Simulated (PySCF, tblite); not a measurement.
# CH4O3S: deprotonation, NMR shifts, electronic excitations

Wanted: deprotonation, NMR shifts, electronic excitations for CH4O3S (`CS(=O)(=O)O`).

Computed with tblite 0.8.0 and PySCF 2.14.0 and routines of our own; the level stands in each step. Atoms count from 0.

### Step 1. The starting structure

9 atoms, charge 0, multiplicity 1; geometry from: start built from the parent or by distance geometry.

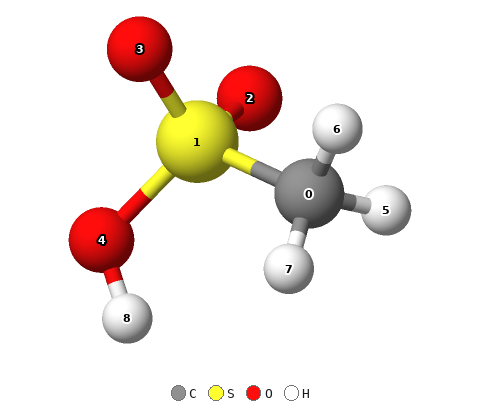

The starting geometry (carbon grey, sulfur yellow, oxygen red, hydrogen white).

### Step 2. Relaxing the molecule with GFN2-xTB

Job settings and geometry (Å):

```
{"job": {"kind": "relax", "xc": "GFN2-xTB", "basis": "xTB"}, "charge": 0, "multiplicity": 1}
C     -1.004800    -0.243700     0.071500
S      0.562900     0.568200     0.021600
O      0.806700     1.085500     1.422800
O      0.489100     1.692000    -0.992700
O      1.794900    -0.459100    -0.453100
H     -1.318900    -0.505200     1.113200
H     -1.829500     0.445000    -0.305000
H     -1.043500    -1.141100    -0.525200
H      1.570300    -1.429600    -0.403500
```

Started as:

```
$ OMP_NUM_THREADS=1 python redox_run.py task.json out
```

One launch serves the whole session: the jobs run in the order shown.

The program printed:

```text
step      E/eV     max force
  0    -532.82744    5.841
  1    -533.39137    1.485
  2    -533.44436    1.085
  3    -533.51101    0.818
  4    -533.53743    0.872
  5    -533.54905    0.402
  6    -533.55563    0.348
  7    -533.56602    0.473
  8    -533.58274    0.788
  9    -533.59856    0.786
 10    -533.62172    0.546
 11    -533.64712    0.662
 12    -533.66210    0.513
 13    -533.67324    0.445
 14    -533.68261    0.424
 15    -533.69383    0.364
 16    -533.71271    0.262
 17    -533.71828    0.260
 18    -533.72798    0.340
 19    -533.73615    0.364
 20    -533.74317    0.340
 21    -533.74968    0.223
 22    -533.75468    0.216
 23    -533.76272    0.312
 24    -533.77408    0.440
 25    -533.78423    0.300
 26    -533.78698    0.791
 27    -533.79553    0.252
 28    -533.79912    0.211
 29    -533.80818    0.617
 30    -533.81066    0.133
 31    -533.81245    0.162
 32    -533.81633    0.498
 33    -533.81923    0.202
 34    -533.82241    0.107
 35    -533.82423    0.124
 36    -533.82478    0.073
 37    -533.82533    0.059
 38    -533.82573    0.050
 39    -533.82598    0.053
 40    -533.82630    0.057
 41    -533.82683    0.099
 42    -533.82776    0.085
 43    -533.82888    0.167
 44    -533.82997    0.084
 45    -533.83040    0.231
 46    -533.83106    0.086
 47    -533.83159    0.053
 48    -533.83325    0.035
 49    -533.83393    0.180
 50    -533.83434    0.064
 51    -533.83467    0.057
 52    -533.83510    0.151
 53    -533.83546    0.122
 54    -533.83604    0.102
 55    -533.83633    0.037
 56    -533.83649    0.117
 57    -533.83682    0.044
 58    -533.83753    0.043
 59    -533.83738    0.308
 60    -533.83852    0.128
 61    -533.83888    0.034
 62    -533.83896    0.123
 63    -533.83910    0.033
 64    -533.83918    0.023
 65    -533.83951    0.042
 66    -533.83963    0.017
 67    -533.83970    0.019
 68    -533.83973    0.045
 69    -533.83977    0.023
 70    -533.83982    0.020
 71    -533.83991    0.024
 72    -533.84001    0.016
 73    -533.84005    0.016
 74    -533.84010    0.025
 75    -533.84012    0.023
 76    -533.84014    0.027
 77    -533.84017    0.020
 78    -533.84020    0.015
 79    -533.84022    0.013
 80    -533.84024    0.015
 81    -533.84026    0.022
 82    -533.84027    0.028
 83    -533.84030    0.040
 84    -533.84038    0.053
 85    -533.84060    0.062
 86    -533.84111    0.072
 87    -533.83868    0.575
 88    -533.83869    0.337
 89    -533.83952    0.066
 90    -533.84101    0.145
 91    -533.82071    0.897
 92    -533.84154    0.115
 93    -533.84191    0.099
 94    -533.80362    1.494
 95    -533.84223    0.082
 96    -533.84249    0.063
 97    -533.83585    0.670
 98    -533.84287    0.027
 99    -533.84311    0.024
100    -533.84308    0.250
101    -533.84344    0.078
102    -533.84352    0.096
103    -533.84378    0.204
104    -533.84403    0.150
105    -533.84487    0.054
106    -533.84534    0.190
107    -533.84575    0.070
108    -533.84616    0.107
109    -533.84641    0.050
110    -533.84659    0.072
111    -533.84676    0.038
112    -533.84695    0.026
113    -533.84708    0.037
114    -533.84716    0.029
115    -533.84720    0.055
116    -533.84725    0.025
117    -533.84728    0.014
118    -533.84731    0.012
119    -533.84732    0.009
```

The steps of the relaxation: (not every step is listed) (the energy doesn't fall at every step)

| step | energy from step 0 (eV) | largest force (eV/Å) |
| --- | --- | --- |
| 0 | 0.0000 | 5.8411 |
| 1 | -0.5639 | 1.4850 |
| 2 | -0.6169 | 1.0852 |
| 3 | -0.6836 | 0.8177 |
| 4 | -0.7100 | 0.8717 |
| 5 | -0.7216 | 0.4017 |
| 6 | -0.7282 | 0.3484 |
| 7 | -0.7386 | 0.4732 |
| 8 | -0.7553 | 0.7884 |
| 18 | -0.9005 | 0.3400 |
| 28 | -0.9717 | 0.2113 |
| 38 | -0.9983 | 0.0500 |
| 48 | -1.0058 | 0.0352 |
| 58 | -1.0101 | 0.0435 |
| 68 | -1.0123 | 0.0450 |
| 78 | -1.0128 | 0.0153 |
| 88 | -1.0113 | 0.3366 |
| 98 | -1.0154 | 0.0266 |
| 108 | -1.0187 | 0.1072 |
| 114 | -1.0197 | 0.0285 |
| 115 | -1.0198 | 0.0554 |
| 116 | -1.0198 | 0.0248 |
| 117 | -1.0198 | 0.0139 |
| 118 | -1.0199 | 0.0115 |
| 119 | -1.0199 | 0.0085 |

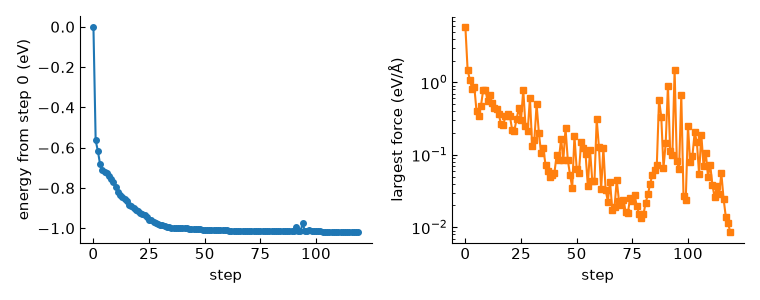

Energy and force, step by step.

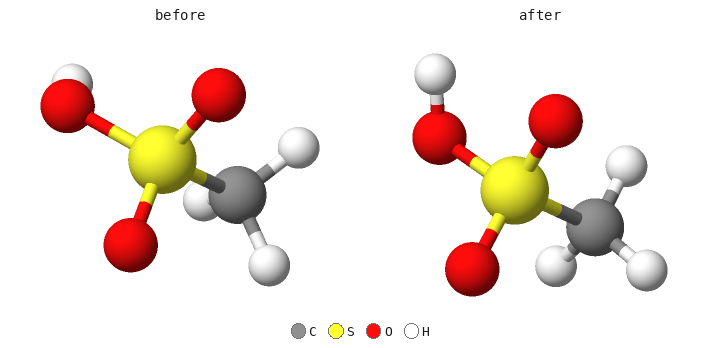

Before and after, at one scale.

Distances of close pairs at the start and the end, largest changes first:

| bond | before (Å) | after (Å) | change (Å) |
| --- | --- | --- | --- |
| S1–O3 | 1.516 | 1.423 | -0.092 |
| S1–O2 | 1.513 | 1.431 | -0.082 |
| C0–H6 | 1.139 | 1.081 | -0.057 |
| S1–O4 | 1.673 | 1.616 | -0.057 |
| O4–H8 | 0.997 | 0.958 | -0.040 |
| C0–H5 | 1.119 | 1.080 | -0.039 |
| C0–S1 | 1.766 | 1.792 | +0.026 |
| C0–H7 | 1.078 | 1.080 | +0.002 |

The final coordinates are the input of the step that follows.

### Step 3. Harmonic vibrations with GFN2-xTB

Job settings and geometry (Å):

```
{"job": {"kind": "ir", "xc": "GFN2-xTB", "basis": "xTB"}, "charge": 0, "multiplicity": 1}
C     -1.122232    -0.219685     0.027141
S      0.500461     0.534453    -0.066626
O      0.934825     0.960172     1.228751
O      0.537076     1.457418    -1.149479
O      1.386178    -0.762898    -0.446168
H     -1.122062    -0.910013     0.858119
H     -1.845196     0.569697     0.178114
H     -1.290425    -0.723694    -0.913568
H      2.048497    -0.893461     0.233356
```

The program printed:

```text
mode    cm-1     km/mol
  1     114.4      1.56
  2     159.4    104.46
  3     272.0     11.73
  4     280.3      0.74
  5     383.7     25.35
  6     436.1     93.86
  7     478.1    154.57
  8     688.7     80.77
  9     752.3    325.47
 10     819.9     23.27
 11     849.7     27.43
 12     885.1    233.25
 13    1137.2    345.34
 14    1258.0     69.25
 15    1299.5    559.75
 16    1413.5     11.37
 17    1420.0     13.29
 18    3078.8      0.39
 19    3098.8      0.42
 20    3105.5      0.85
 21    3610.7     64.40
ZPE 152.774  H(298)-E 171.995  G(298)-E 75.042 kJ/mol  S 325.18 J/(mol K)
```

Which atoms move in the most intense modes:

| cm⁻¹ | km/mol | atoms |
| --- | --- | --- |
| 159 | 104.5 | H8 77 %, O4 14 % |
| 436 | 93.9 | O2 28 %, O3 26 %, O4 20 %, S1 16 % |
| 478 | 154.6 | O2 28 %, O3 27 %, C0 18 %, S1 16 % |
| 689 | 80.8 | O4 31 %, C0 24 %, S1 18 % |
| 752 | 325.5 | S1 39 %, O4 26 %, C0 20 % |
| 885 | 233.2 | H8 55 %, O4 15 % |
| 1137 | 345.3 | O2 39 %, O3 31 %, S1 26 % |
| 1300 | 559.8 | S1 45 %, O3 32 %, O2 22 % |

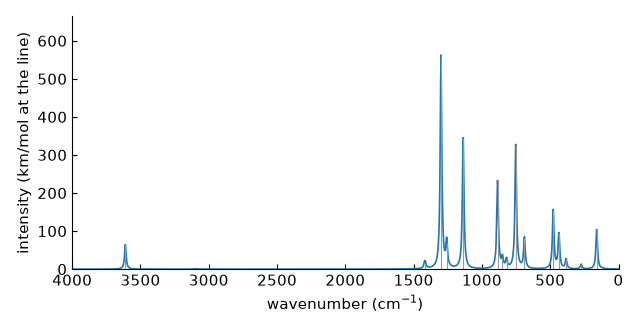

The infrared spectrum from these modes, unscaled. Lines are broadened to a width of 14 cm⁻¹ (Lorentzian).

### Step 4. Optimising the geometry at PBE0-D3(BJ)/ma-def2-SVP

The job, as its differences from that of step 3:

```diff
@@ -1,2 +1,2 @@
-{"job": {"kind": "ir", "xc": "GFN2-xTB", "basis": "xTB"}, "charge": 0, "multiplicity": 1}
+{"job": {"xc": "PBE0", "basis": "ma-def2-SVP", "d3": "d3bj", "grid": 1, "kind": "geom"}, "charge": 0, "multiplicity": 1}
 C     -1.122232    -0.219685     0.027141
```

The program printed:

```text
step   0  E = -663.58672704  max force = 0.033845
step   1  E = -663.58963859  max force = 0.004322
step   2  E = -663.58971603  max force = 0.000964
step   3  E = -663.58972169  max force = 0.000640
step   4  E = -663.58972580  max force = 0.000832
step   5  E = -663.58973189  max force = 0.000496
step   6  E = -663.58973975  max force = 0.000184
optimisation converged
```

It took 21 s on 1 thread of Arm Neoverse V2, shared host.

The steps of the relaxation:

| step | energy from step 0 (eV) | largest force component (eV/Å) |
| --- | --- | --- |
| 0 | 0.0000 | 1.7404 |
| 1 | -0.0792 | 0.2222 |
| 2 | -0.0813 | 0.0496 |
| 3 | -0.0815 | 0.0329 |
| 4 | -0.0816 | 0.0428 |
| 5 | -0.0818 | 0.0255 |
| 6 | -0.0820 | 0.0095 |

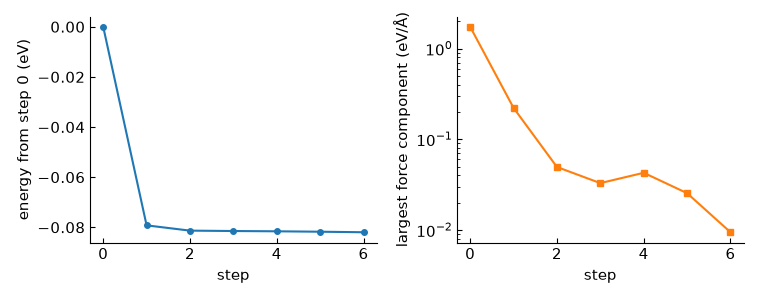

Energy and force, step by step.

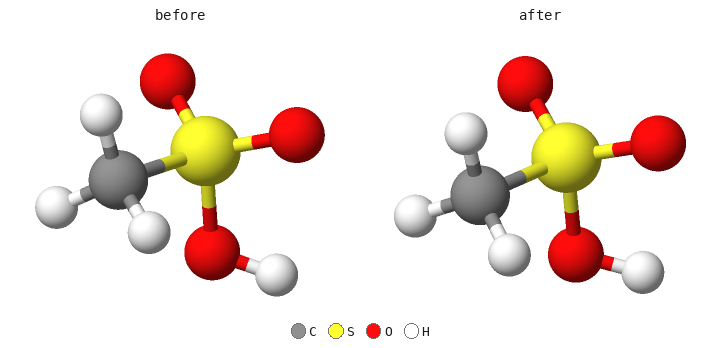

Before and after, at one scale.

Distances of close pairs at the start and the end, largest changes first:

| bond | before (Å) | after (Å) | change (Å) |
| --- | --- | --- | --- |
| S1–O2 | 1.431 | 1.457 | +0.026 |
| S1–O3 | 1.423 | 1.448 | +0.024 |
| C0–S1 | 1.792 | 1.771 | -0.021 |
| C0–H6 | 1.081 | 1.098 | +0.017 |
| C0–H7 | 1.080 | 1.097 | +0.016 |
| C0–H5 | 1.080 | 1.096 | +0.016 |
| S1–O4 | 1.616 | 1.632 | +0.016 |
| O4–H8 | 0.958 | 0.970 | +0.012 |

The end geometry stands in the next job.

| at the end point | value |
| --- | --- |
| point group (found at 0.08 Å tolerance) | C1 |
| rotational constants (GHz, main isotopes) | 4.746, 4.486, 4.377 |
| dipole moment (D) | 3.75 |

### Step 5. Harmonic vibrations (CH₄O₃S): PBE0-D3(BJ)/ma-def2-SVP

Job settings and geometry (Å):

```
{"job": {"xc": "PBE0", "basis": "ma-def2-SVP", "d3": "d3bj", "grid": 2, "kind": "hessian"}, "charge": 0, "multiplicity": 1}
C     -1.092669    -0.303250     0.022654
S      0.450175     0.563124    -0.040392
O      0.857024     0.959852     1.300844
O      0.406250     1.526585    -1.120028
O      1.437670    -0.656147    -0.488983
H     -1.028872    -1.087428     0.786214
H     -1.854589     0.441097     0.288578
H     -1.294597    -0.722966    -0.970376
H      2.147088    -0.708539     0.170584
```

The program printed:

```text
coarse grid: 8448 points
cycle   1  E = -663.2564532596  dE =  1.319e+00  |g| = 1.131e+00  |ddm| = 3.397e+00
cycle   2  E = -662.7364615254  dE =  5.200e-01  |g| = 2.014e+00  |ddm| = 3.230e+00
cycle   3  E = -663.4911902446  dE = -7.547e-01  |g| = 2.282e-01  |ddm| = 2.224e+00
cycle   4  E = -663.5003883649  dE = -9.198e-03  |g| = 8.816e-02  |ddm| = 2.828e-01
cycle   5  E = -663.5017166427  dE = -1.328e-03  |g| = 2.445e-02  |ddm| = 8.254e-02
cycle   6  E = -663.5018517179  dE = -1.351e-04  |g| = 5.328e-03  |ddm| = 2.630e-02
cycle   7  E = -663.5018559770  dE = -4.259e-06  |g| = 2.821e-03  |ddm| = 6.983e-03
final grid: 78072 points
cycle   8  E = -663.5896820666  dE = -1.387e-05  |g| = 9.759e-03  |ddm| = 3.665e-02
cycle   9  E = -663.5896490058  dE =  3.306e-05  |g| = 1.619e-02  |ddm| = 2.362e-02
cycle  10  E = -663.5897008818  dE = -5.188e-05  |g| = 2.363e-03  |ddm| = 1.572e-02
cycle  11  E = -663.5897020001  dE = -1.118e-06  |g| = 3.646e-04  |ddm| = 2.437e-03
cycle  12  E = -663.5897020232  dE = -2.311e-08  |g| = 1.487e-04  |ddm| = 4.891e-04
cycle  13  E = -663.5897020273  dE = -4.025e-09  |g| = 4.419e-05  |ddm| = 1.710e-04
cycle  14  E = -663.5897020276  dE = -3.485e-10  |g| = 1.563e-05  |ddm| = 5.056e-05
cycle  15  E = -663.5897020276  dE = -4.729e-11  |g| = 3.913e-06  |ddm| = 1.761e-05
converged SCF energy = -663.5897020276

mode    cm-1
  1     123.8
  2     212.1
  3     313.0
  4     316.7
  5     420.5
  6     478.6
  7     510.4
  8     741.8
  9     821.6
 10     965.4
 11     979.1
 12    1095.3
 13    1191.2
 14    1331.9
 15    1383.2
 16    1425.3
 17    1426.2
 18    3090.1
 19    3221.0
 20    3231.3
 21    3815.1
ZPE 162.055  H(298)-E 180.131  G(298)-E 85.342 kJ/mol  S 317.92 J/(mol K)
```

Wall time 1.8 min (1 thread of Arm Neoverse V2, shared host); peak memory 1.6 GiB.

Zero-point energy 162.06 kJ/mol (xTB gave 152.77).

### Step 6. Single point (CH4O3S): wB97X-D3(BJ)/ma-def2-TZVP

Geometry: PBE0-D3(BJ)/ma-def2-SVP.

The job, as its differences from that of step 5:

```diff
@@ -1,2 +1,2 @@
-{"job": {"xc": "PBE0", "basis": "ma-def2-SVP", "d3": "d3bj", "grid": 2, "kind": "hessian"}, "charge": 0, "multiplicity": 1}
+{"job": {"kind": "sp", "xc": "wB97X", "basis": "ma-def2-TZVP", "d3": "d3bj", "grid": 2}, "charge": 0, "multiplicity": 1}
 C     -1.092669    -0.303250     0.022654
```

The program printed:

```text
coarse grid: 8448 points
cycle   1  E = -664.2865714267  dE =  1.392e+00  |g| = 1.215e+00  |ddm| = 2.444e+00
cycle   2  E = -664.1418587813  dE =  1.447e-01  |g| = 1.601e+00  |ddm| = 1.761e+00
cycle   3  E = -664.5570866917  dE = -4.152e-01  |g| = 1.030e-01  |ddm| = 8.919e-01
cycle   4  E = -664.5583698265  dE = -1.283e-03  |g| = 6.126e-02  |ddm| = 1.161e-01
cycle   5  E = -664.5589961634  dE = -6.263e-04  |g| = 8.939e-03  |ddm| = 4.596e-02
cycle   6  E = -664.5590142048  dE = -1.804e-05  |g| = 2.457e-03  |ddm| = 1.103e-02
cycle   7  E = -664.5590156602  dE = -1.455e-06  |g| = 9.293e-04  |ddm| = 2.822e-03
final grid: 78072 points
cycle   8  E = -664.5679059352  dE = -3.481e-05  |g| = 5.411e-03  |ddm| = 3.241e-02
cycle   9  E = -664.5679060798  dE = -1.446e-07  |g| = 5.285e-03  |ddm| = 6.100e-03
cycle  10  E = -664.5679105619  dE = -4.482e-06  |g| = 7.403e-04  |ddm| = 3.166e-03
cycle  11  E = -664.5679106480  dE = -8.611e-08  |g| = 2.307e-04  |ddm| = 6.429e-04
cycle  12  E = -664.5679106584  dE = -1.043e-08  |g| = 8.431e-05  |ddm| = 1.982e-04
cycle  13  E = -664.5679106598  dE = -1.352e-09  |g| = 2.131e-05  |ddm| = 8.094e-05
converged SCF energy = -664.5679106598
```

Wall time 9.7 s (1 thread of Arm Neoverse V2, shared host); peak memory 0.68 GiB.

Orbitals, density, ELF and potential are computed afterwards from the orbital file.

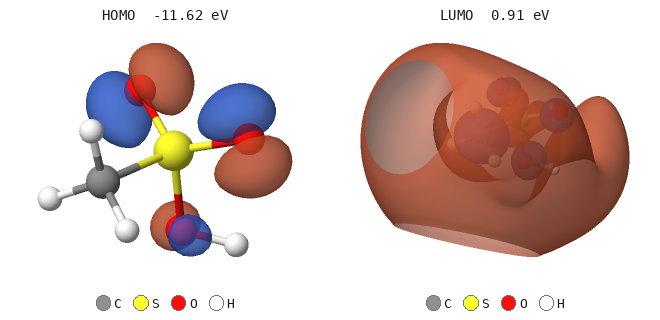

wB97X/ma-def2-TZVP orbitals near the gap, drawn at the value that encloses 70 % of each; the two colours are the two signs. The LUMO is diffuse and is cut off by the edge of the grid.

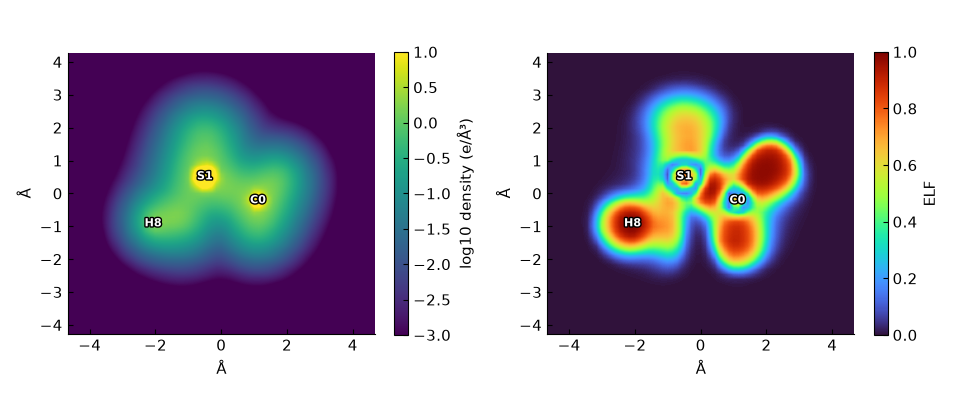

Density (left) and ELF (right) in a plane through or near 3 of the atoms.

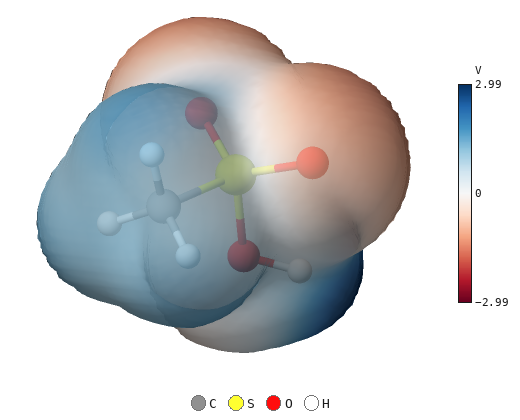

The potential that a unit positive charge feels on the 0.002 e/bohr³ surface, from -1.47 V near O3 to 2.99 V near H8.

### Step 7. Relaxing the molecule with GFN2-xTB

This step treats CH₃O₃S−, `CS(=O)(=O)[O-]`.

Job settings and geometry (Å):

```
{"job": {"kind": "relax", "xc": "GFN2-xTB", "basis": "xTB"}, "charge": -1, "multiplicity": 1}
C     -1.076400    -0.309400     0.017400
S      0.439400     0.571800    -0.063400
O      0.874500     0.952200     1.304000
O      0.403800     1.541200    -1.140600
O      1.434400    -0.660000    -0.477600
H     -1.039900    -1.089200     0.777400
H     -1.854200     0.446900     0.277600
H     -1.283100    -0.714000    -0.965400
```

The program printed:

```text
step      E/eV     max force
  0    -525.72666    8.216
  1    -526.51186    1.821
  2    -526.55594    0.637
  3    -526.57176    0.608
  4    -526.58421    0.221
  5    -526.58584    0.085
  6    -526.58635    0.074
  7    -526.58725    0.090
  8    -526.58820    0.109
  9    -526.58932    0.098
 10    -526.59005    0.074
 11    -526.59041    0.055
 12    -526.59063    0.046
 13    -526.59087    0.046
 14    -526.59113    0.047
 15    -526.59131    0.036
 16    -526.59139    0.026
 17    -526.59142    0.017
 18    -526.59145    0.020
 19    -526.59147    0.013
 20    -526.59148    0.005
```

The steps of the relaxation:

| step | energy from step 0 (eV) | largest force (eV/Å) |
| --- | --- | --- |
| 0 | 0.0000 | 8.2164 |
| 1 | -0.7852 | 1.8211 |
| 2 | -0.8293 | 0.6372 |
| 3 | -0.8451 | 0.6082 |
| 4 | -0.8575 | 0.2206 |
| 5 | -0.8592 | 0.0853 |
| 6 | -0.8597 | 0.0738 |
| 7 | -0.8606 | 0.0897 |
| 8 | -0.8615 | 0.1089 |
| 9 | -0.8627 | 0.0984 |
| 10 | -0.8634 | 0.0743 |
| 11 | -0.8637 | 0.0547 |
| 12 | -0.8640 | 0.0464 |
| 13 | -0.8642 | 0.0460 |
| 14 | -0.8645 | 0.0471 |
| 15 | -0.8646 | 0.0362 |
| 16 | -0.8647 | 0.0259 |
| 17 | -0.8648 | 0.0166 |
| 18 | -0.8648 | 0.0197 |
| 19 | -0.8648 | 0.0135 |
| 20 | -0.8648 | 0.0055 |

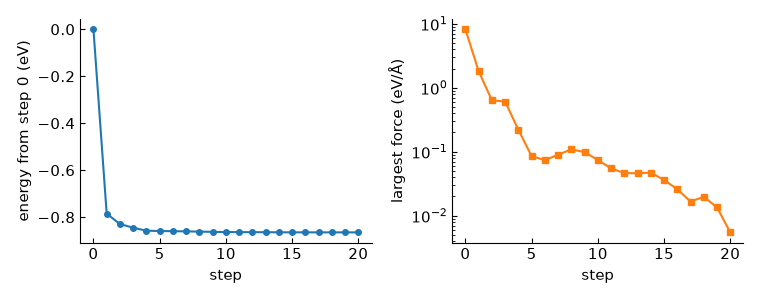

Energy and largest force along the relaxation.

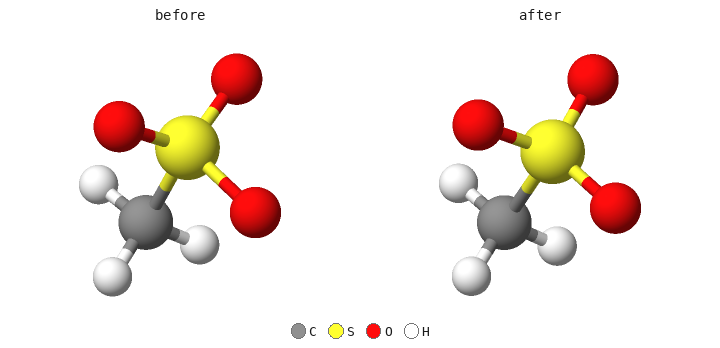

The geometry before (left) and after (right).

Close pairs (by a distance rule), those that changed most:

| bond | before (Å) | after (Å) | change (Å) |
| --- | --- | --- | --- |
| S1–O4 | 1.637 | 1.463 | -0.174 |
| C0–S1 | 1.755 | 1.844 | +0.089 |
| C0–H6 | 1.116 | 1.081 | -0.034 |
| S1–O2 | 1.485 | 1.463 | -0.021 |
| S1–O3 | 1.450 | 1.463 | +0.013 |
| C0–H5 | 1.090 | 1.081 | -0.008 |
| C0–H7 | 1.083 | 1.081 | -0.001 |

The final coordinates are the input of the step that follows.

(Part 1 of 4 ends here.)
